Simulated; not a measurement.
# Pair distribution of amorphous Ge₂Sb₂NTe₅

Amorphous Ge₂Sb₂NTe₅ at 6.26 g/cm³. 80 atoms were held at 1600 K for 0.7 ps with the machine-learned potential MACE-MP-0b2 and cooled to 300 K within 2.7 ps, which gives the atoms little time to settle. After that cell and atoms were relaxed with PBE+D3(BJ), which took the density from 5.44 to 6.26 g/cm³. g(r) compares the number of pairs at each distance with that of a uniform spread of atoms; distances are smeared by 0.09 Å. Other pairs aren't drawn.

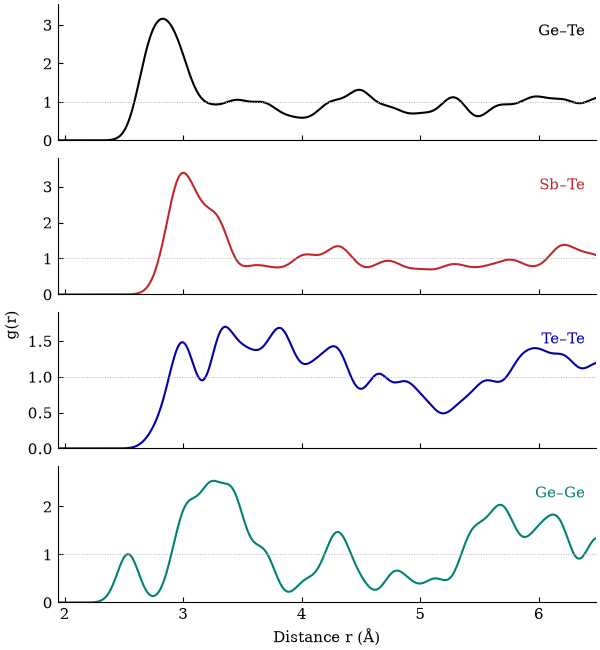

g(r) of Ge–Te peaks at 2.8 Å. The first shell has no sharp end: counted to 4.0 Å, a Ge atom has 4.8 Te neighbours on average, and 0.1 Å less or more makes that 4.5 or 4.9. Its N neighbours aren't counted here. g(r) of Sb–Te peaks at 3.0 Å. The first shell has no sharp end: counted to 3.5 Å, a Sb atom has 3.6 Te neighbours on average, and 0.1 Å less or more makes that 3.4 or 3.8. Its N neighbours aren't counted here. Beyond 6.5 Å, half the width of the box, the cell's own copies would show.

Unless a measurement is named, the values are calculated.

Run time: 35 min on 4 threads of Arm Neoverse V1, shared host (cell relaxation, PBE+D3(BJ), Ge2Sb2Te5N, 80 atoms, k-mesh 1×1×1, cutoff 420 eV).
